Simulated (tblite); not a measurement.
## Run report: C$_{3}$H$_{8}$BBrSi, geometry relaxation

- system: C$_{3}$H$_{8}$BBrSi
- method: GFN2-xTB geometry optimisation, gas phase (tblite 0.8.0)

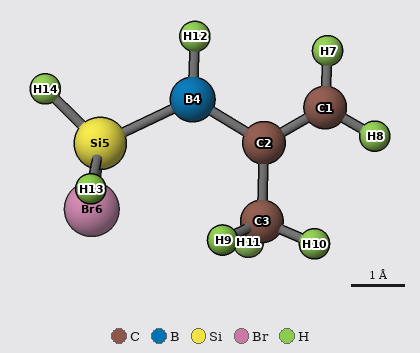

**Figure 1.** The starting structure (ball-and-stick view, seen on its broad side; atoms are numbered from 1 in the order of the input). Bond lengths as drawn: Br–Si 2.26 Å, B–C 1.58 Å, B–H 1.20 Å, B–Si 1.94 Å, C–C 1.34 to 1.49 Å, C–H 1.08 to 1.12 Å and H–Si 1.47 to 1.48 Å.

**Input**
```
{"job": {"xc": "GFN2-xTB", "basis": "xTB", "kind": "relax"}, "charge": 0, "multiplicity": 1}
C     -1.582900    -1.541900    -0.012500
C     -0.744200    -0.499600    -0.054000
C     -1.047300     0.711300    -0.866900
B      0.626500    -0.595300     0.734000
Si     1.975900     0.798700     0.699500
Br     2.734200     1.049400    -1.418600
H     -1.370500    -2.431700     0.559200
H     -2.521000    -1.505500    -0.557500
H     -0.836300     1.633900    -0.289600
H     -2.132200     0.742900    -1.159000
H     -0.440700     0.708200    -1.793300
H      0.852000    -1.563000     1.399400
H      1.385400     2.066000     1.170400
H      3.100300     0.426000     1.566800
```

The first line tells a small driver script what to run in tblite; the rest is the geometry in Å.

Launch command:
```bash
OMP_NUM_THREADS=1 python <driver script> task.json out
```

**The program's output**
```
step      E/eV     max force
  0    -477.26193    1.410
  1    -477.32605    0.484
  2    -477.35381    0.544
  3    -477.37993    0.472
  4    -477.39779    0.399
  5    -477.41406    0.384
  6    -477.43009    0.497
  7    -477.44214    0.316
  8    -477.44790    0.187
  9    -477.45139    0.161
 10    -477.45412    0.219
 11    -477.45596    0.147
 12    -477.45678    0.062
 13    -477.45716    0.047
 14    -477.45752    0.060
 15    -477.45789    0.058
 16    -477.45823    0.044
 17    -477.45852    0.040
 18    -477.45876    0.043
 19    -477.45898    0.040
 20    -477.45917    0.033
 21    -477.45936    0.039
 22    -477.45959    0.045
 23    -477.45983    0.041
 24    -477.46003    0.029
 25    -477.46015    0.026
 26    -477.46025    0.032
 27    -477.46037    0.038
 28    -477.46053    0.040
 29    -477.46067    0.035
 30    -477.46078    0.035
 31    -477.46088    0.033
 32    -477.46100    0.035
 33    -477.46115    0.050
 34    -477.46130    0.045
 35    -477.46140    0.026
 36    -477.46148    0.024
 37    -477.46157    0.030
 38    -477.46167    0.033
 39    -477.46178    0.028
 40    -477.46186    0.022
 41    -477.46191    0.022
 42    -477.46197    0.030
 43    -477.46203    0.032
 44    -477.46210    0.024
 45    -477.46214    0.016
 46    -477.46217    0.014
 47    -477.46220    0.016
 48    -477.46224    0.019
 49    -477.46232    0.032
 50    -477.46245    0.037
 51    -477.46256    0.028
 52    -477.46262    0.014
 53    -477.46264    0.012
 54    -477.46266    0.011
 55    -477.46269    0.012
 56    -477.46271    0.013
 57    -477.46272    0.010
 58    -477.46273    0.010
 59    -477.46275    0.011
 60    -477.46276    0.009
 61    -477.46278    0.009
 62    -477.46278    0.007
 63    -477.46279    0.008
 64    -477.46280    0.007
 65    -477.46280    0.005
 66    -477.46281    0.006
 67    -477.46281    0.008
 68    -477.46282    0.010
 69    -477.46283    0.009
 70    -477.46284    0.008
 71    -477.46285    0.007
 72    -477.46286    0.008
 73    -477.46287    0.007
 74    -477.46288    0.005
 75    -477.46288    0.006
 76    -477.46288    0.005
 77    -477.46288    0.004
 78    -477.46289    0.004
 79    -477.46289    0.005
 80    -477.46289    0.004
 81    -477.46289    0.004
 82    -477.46289    0.004
 83    -477.46290    0.004
```

**Trajectory as extended XYZ (Å, eV, eV/Å), 12 frames, from step=0 to step=83**
```
14
Properties=species:S:1:pos:R:3:forces:R:3 step=0 energy=-477.26193
C    -1.5829   -1.5419   -0.0125   -0.3020   0.1990  -0.1720
C    -0.7442   -0.4996   -0.0540    1.0920  -0.4830   0.7490
C    -1.0473    0.7113   -0.8669   -0.8410   0.6030  -0.4090
B     0.6265   -0.5953    0.7340   -0.6220  -0.4870  -0.2540
Si    1.9759    0.7987    0.6995   -0.3540  -0.2520   0.2160
Br    2.7342    1.0494   -1.4186    0.0160   0.1190   0.3700
H    -1.3705   -2.4317    0.5592   -0.0560   0.0890  -0.0890
H    -2.5210   -1.5055   -0.5575    0.0690  -0.1890   0.1070
H    -0.8363    1.6339   -0.2896   -0.0220  -0.4750  -0.4240
H    -2.1322    0.7429   -1.1590    0.9570  -0.0440   0.1630
H    -0.4407    0.7082   -1.7933   -0.2860   0.1140   0.5090
H     0.8520   -1.5630    1.3994   -0.2730   0.3420  -0.3050
H     1.3854    2.0660    1.1704    0.3830   0.1210  -0.2090
H     3.1003    0.4260    1.5668    0.2400   0.3430  -0.2510
14
Properties=species:S:1:pos:R:3:forces:R:3 step=7 energy=-477.44214
C    -1.6040   -1.5397   -0.0155    0.0330   0.0490  -0.0640
C    -0.7338   -0.5205   -0.0513    0.1010  -0.0880   0.0900
C    -1.0523    0.7031   -0.8551   -0.1440   0.1950  -0.2030
B     0.5975   -0.6378    0.7190   -0.0990  -0.1000   0.1960
Si    1.9296    0.7623    0.7505    0.0770   0.0900   0.0190
Br    2.7375    1.0847   -1.3150    0.0580   0.0450  -0.1700
H    -1.3893   -2.4306    0.5443   -0.0260  -0.1150   0.0380
H    -2.5366   -1.5246   -0.5531   -0.1330   0.0110  -0.0260
H    -0.8292    1.6238   -0.3117   -0.0580  -0.1300   0.0480
H    -2.1015    0.7162   -1.1532    0.0610   0.0360   0.0210
H    -0.4486    0.7251   -1.7635    0.0340  -0.0520  -0.0050
H     0.7802   -1.5933    1.3762   -0.0560  -0.0880  -0.0570
H     1.4884    2.1084    1.1134   -0.0040   0.1310   0.0300
H     3.1614    0.5224    1.4926    0.1560   0.0170   0.0820
14
Properties=species:S:1:pos:R:3:forces:R:3 step=15 energy=-477.45789
C    -1.6095   -1.5433   -0.0217    0.0020   0.0010   0.0050
C    -0.7334   -0.5278   -0.0492    0.0140   0.0140   0.0130
C    -1.0543    0.6977   -0.8608   -0.0210   0.0460  -0.0290
B     0.5903   -0.6357    0.7453   -0.0150  -0.0300  -0.0110
Si    1.9425    0.7727    0.7636   -0.0180  -0.0120  -0.0080
Br    2.7395    1.0953   -1.3224   -0.0210  -0.0120  -0.0140
H    -1.4079   -2.4413    0.5362   -0.0120  -0.0440   0.0150
H    -2.5493   -1.5201   -0.5525   -0.0150   0.0280  -0.0210
H    -0.8388    1.6065   -0.3004   -0.0030  -0.0090   0.0160
H    -2.1002    0.7182   -1.1615    0.0080  -0.0260  -0.0050
H    -0.4425    0.7188   -1.7633    0.0240  -0.0150   0.0160
H     0.7587   -1.6215    1.3633    0.0240   0.0280  -0.0100
H     1.5111    2.1323    1.1093    0.0070   0.0230   0.0160
H     3.1931    0.5476    1.4919    0.0250   0.0080   0.0170
14
Properties=species:S:1:pos:R:3:forces:R:3 step=22 energy=-477.45959
C    -1.6141   -1.5435   -0.0214   -0.0040   0.0100  -0.0080
C    -0.7359   -0.5300   -0.0457    0.0390  -0.0080   0.0170
C    -1.0542    0.6946   -0.8594   -0.0040   0.0210  -0.0130
B     0.5909   -0.6350    0.7426    0.0240  -0.0040   0.0380
Si    1.9430    0.7756    0.7682    0.0040   0.0180  -0.0250
Br    2.7229    1.0877   -1.3298   -0.0190  -0.0090   0.0250
H    -1.4240   -2.4482    0.5311    0.0040  -0.0050   0.0100
H    -2.5501   -1.5050   -0.5577   -0.0370  -0.0090  -0.0110
H    -0.8476    1.6021   -0.2935   -0.0160  -0.0010  -0.0030
H    -2.0967    0.7076   -1.1724    0.0200  -0.0030  -0.0090
H    -0.4284    0.7145   -1.7523    0.0040   0.0120   0.0060
H     0.7711   -1.6192    1.3581    0.0050  -0.0090  -0.0070
H     1.5227    2.1397    1.1164   -0.0020  -0.0060  -0.0020
H     3.1997    0.5586    1.4937   -0.0160  -0.0070  -0.0170
14
Properties=species:S:1:pos:R:3:forces:R:3 step=30 energy=-477.46078
C    -1.6169   -1.5397   -0.0215   -0.0040  -0.0030   0.0030
C    -0.7321   -0.5312   -0.0412    0.0030  -0.0060   0.0000
C    -1.0466    0.6939   -0.8578   -0.0120  -0.0040  -0.0050
B     0.5921   -0.6370    0.7527    0.0120  -0.0010  -0.0100
Si    1.9362    0.7807    0.7702    0.0080   0.0060   0.0130
Br    2.7000    1.0772   -1.3334   -0.0060   0.0020  -0.0050
H    -1.4363   -2.4474    0.5297    0.0180   0.0050   0.0160
H    -2.5531   -1.4964   -0.5588   -0.0050   0.0040  -0.0070
H    -0.8647    1.6032   -0.2859    0.0000  -0.0130  -0.0060
H    -2.0825    0.6928   -1.1903   -0.0090   0.0100  -0.0070
H    -0.4087    0.7242   -1.7417    0.0220   0.0100   0.0250
H     0.7874   -1.6277    1.3532   -0.0200   0.0000  -0.0050
H     1.5255    2.1471    1.1200   -0.0070  -0.0090  -0.0090
H     3.1988    0.5598    1.4826    0.0000  -0.0030  -0.0030
14
Properties=species:S:1:pos:R:3:forces:R:3 step=37 energy=-477.46157
C    -1.6168   -1.5381   -0.0177   -0.0040  -0.0010  -0.0020
C    -0.7305   -0.5313   -0.0409   -0.0110   0.0000  -0.0020
C    -1.0427    0.6937   -0.8580    0.0060   0.0020   0.0060
B     0.5927   -0.6388    0.7536    0.0010   0.0020  -0.0120
Si    1.9333    0.7817    0.7719    0.0050  -0.0010   0.0220
Br    2.6806    1.0724   -1.3377    0.0110   0.0080  -0.0180
H    -1.4350   -2.4427    0.5390   -0.0060   0.0090  -0.0040
H    -2.5521   -1.4928   -0.5569   -0.0010  -0.0160   0.0110
H    -0.8793    1.6000   -0.2765   -0.0110   0.0090   0.0100
H    -2.0719    0.6869   -1.2111    0.0100  -0.0010  -0.0080
H    -0.3834    0.7378   -1.7250    0.0010   0.0000  -0.0040
H     0.7849   -1.6347    1.3456    0.0000   0.0010   0.0080
H     1.5183    2.1489    1.1168    0.0110  -0.0280  -0.0020
H     3.2013    0.5566    1.4747   -0.0130   0.0160  -0.0030
14
Properties=species:S:1:pos:R:3:forces:R:3 step=45 energy=-477.46214
C    -1.6199   -1.5369   -0.0142    0.0000  -0.0030  -0.0010
C    -0.7326   -0.5307   -0.0408   -0.0060  -0.0050  -0.0100
C    -1.0394    0.6960   -0.8580    0.0020  -0.0070   0.0050
B     0.5925   -0.6427    0.7509   -0.0060   0.0030  -0.0080
Si    1.9346    0.7758    0.7681    0.0070   0.0070  -0.0060
Br    2.6750    1.0745   -1.3451    0.0110   0.0020   0.0090
H    -1.4356   -2.4387    0.5464   -0.0070   0.0070  -0.0050
H    -2.5569   -1.4988   -0.5513    0.0110   0.0090   0.0080
H    -0.8970    1.5996   -0.2662   -0.0120   0.0010   0.0030
H    -2.0604    0.6826   -1.2336    0.0020  -0.0050   0.0020
H    -0.3632    0.7529   -1.7111    0.0000  -0.0040   0.0030
H     0.7822   -1.6380    1.3446    0.0000  -0.0010   0.0060
H     1.5168    2.1399    1.1163   -0.0050   0.0010  -0.0010
H     3.2034    0.5642    1.4717    0.0020  -0.0060  -0.0060
14
Properties=species:S:1:pos:R:3:forces:R:3 step=52 energy=-477.46262
C    -1.6232   -1.5361   -0.0104   -0.0030   0.0080   0.0000
C    -0.7321   -0.5338   -0.0427    0.0010   0.0080   0.0120
C    -1.0395    0.6943   -0.8571   -0.0020   0.0010  -0.0030
B     0.5945   -0.6451    0.7462    0.0080  -0.0040  -0.0010
Si    1.9380    0.7731    0.7594    0.0000  -0.0040  -0.0020
Br    2.6918    1.0819   -1.3468   -0.0020   0.0050   0.0000
H    -1.4438   -2.4381    0.5510    0.0040   0.0030  -0.0030
H    -2.5615   -1.4907   -0.5436   -0.0090  -0.0040  -0.0030
H    -0.9287    1.5953   -0.2543    0.0020  -0.0070   0.0050
H    -2.0510    0.6682   -1.2568   -0.0030  -0.0110  -0.0030
H    -0.3439    0.7699   -1.6926   -0.0010   0.0030  -0.0040
H     0.7810   -1.6355    1.3495    0.0010   0.0020  -0.0010
H     1.5098    2.1319    1.1153    0.0030   0.0080  -0.0080
H     3.2079    0.5642    1.4608    0.0020  -0.0090   0.0110
14
Properties=species:S:1:pos:R:3:forces:R:3 step=60 energy=-477.46276
C    -1.6251   -1.5343   -0.0089    0.0060  -0.0030  -0.0030
C    -0.7321   -0.5337   -0.0426    0.0040   0.0040   0.0070
C    -1.0404    0.6936   -0.8570   -0.0010   0.0010  -0.0030
B     0.5958   -0.6455    0.7443    0.0050  -0.0020   0.0020
Si    1.9404    0.7721    0.7573   -0.0060  -0.0060  -0.0020
Br    2.6966    1.0869   -1.3471    0.0010  -0.0010   0.0000
H    -1.4448   -2.4365    0.5514    0.0000  -0.0060   0.0050
H    -2.5637   -1.4889   -0.5416   -0.0050  -0.0010   0.0000
H    -0.9387    1.5931   -0.2505   -0.0050   0.0010   0.0000
H    -2.0489    0.6602   -1.2632   -0.0050   0.0040  -0.0020
H    -0.3402    0.7759   -1.6879    0.0030   0.0020  -0.0050
H     0.7815   -1.6346    1.3503    0.0000   0.0030  -0.0040
H     1.5113    2.1315    1.1102    0.0050   0.0050   0.0010
H     3.2078    0.5598    1.4630   -0.0020  -0.0020   0.0040
14
Properties=species:S:1:pos:R:3:forces:R:3 step=67 energy=-477.46281
C    -1.6243   -1.5348   -0.0085   -0.0030   0.0030   0.0030
C    -0.7323   -0.5334   -0.0424    0.0030   0.0000  -0.0030
C    -1.0416    0.6936   -0.8574   -0.0020   0.0040  -0.0010
B     0.5962   -0.6454    0.7432    0.0000   0.0020   0.0030
Si    1.9407    0.7720    0.7566   -0.0030  -0.0020   0.0010
Br    2.6992    1.0879   -1.3466    0.0030  -0.0040  -0.0010
H    -1.4448   -2.4368    0.5526    0.0050  -0.0020   0.0020
H    -2.5636   -1.4891   -0.5399   -0.0060  -0.0030  -0.0040
H    -0.9437    1.5930   -0.2502    0.0000   0.0000   0.0010
H    -2.0497    0.6591   -1.2654    0.0010  -0.0020  -0.0020
H    -0.3399    0.7783   -1.6871   -0.0030  -0.0010   0.0020
H     0.7821   -1.6345    1.3491    0.0000   0.0030  -0.0050
H     1.5152    2.1328    1.1082    0.0000   0.0030   0.0030
H     3.2058    0.5568    1.4657    0.0020   0.0000   0.0000
14
Properties=species:S:1:pos:R:3:forces:R:3 step=75 energy=-477.46288
C    -1.6246   -1.5352   -0.0073    0.0040   0.0040   0.0000
C    -0.7338   -0.5326   -0.0434    0.0000   0.0010  -0.0010
C    -1.0447    0.6941   -0.8581   -0.0020   0.0020  -0.0030
B     0.5955   -0.6428    0.7411    0.0010   0.0000   0.0020
Si    1.9409    0.7736    0.7572    0.0010  -0.0010   0.0020
Br    2.7055    1.0835   -1.3449   -0.0010  -0.0020   0.0010
H    -1.4416   -2.4359    0.5548   -0.0020  -0.0010  -0.0010
H    -2.5648   -1.4921   -0.5377    0.0000  -0.0010   0.0010
H    -0.9520    1.5930   -0.2490   -0.0020  -0.0020  -0.0020
H    -2.0509    0.6562   -1.2702    0.0000   0.0000   0.0010
H    -0.3401    0.7823   -1.6849   -0.0010   0.0010   0.0020
H     0.7842   -1.6336    1.3430    0.0010  -0.0010   0.0000
H     1.5216    2.1364    1.1088   -0.0010  -0.0010  -0.0020
H     3.2040    0.5526    1.4683    0.0020   0.0010   0.0010
14
Properties=species:S:1:pos:R:3:forces:R:3 step=83 energy=-477.46290
C    -1.6242   -1.5346   -0.0069    0.0010   0.0000  -0.0010
C    -0.7337   -0.5319   -0.0435   -0.0010   0.0010   0.0000
C    -1.0459    0.6945   -0.8584    0.0000   0.0020  -0.0010
B     0.5958   -0.6423    0.7409    0.0000  -0.0010  -0.0010
Si    1.9420    0.7733    0.7585    0.0000   0.0010   0.0000
Br    2.7066    1.0805   -1.3440    0.0010  -0.0010  -0.0010
H    -1.4411   -2.4357    0.5548    0.0020   0.0000   0.0010
H    -2.5647   -1.4924   -0.5367    0.0000   0.0020   0.0000
H    -0.9562    1.5935   -0.2490    0.0000  -0.0010   0.0000
H    -2.0515    0.6548   -1.2720    0.0020  -0.0020   0.0020
H    -0.3403    0.7846   -1.6841   -0.0010   0.0000   0.0010
H     0.7850   -1.6342    1.3408    0.0000  -0.0020   0.0010
H     1.5222    2.1365    1.1078    0.0000  -0.0010   0.0000
H     3.2053    0.5529    1.4697   -0.0030   0.0020   0.0000
```

**Summary**

- outcome: converged
- total energy: −477.4629 eV
- hardware: 1 CPU thread, shared host
- wall time: 0.53 s
- peak memory: 0.18 GiB

Hardware: one thread of Arm Neoverse V1. The machine was shared with other jobs.
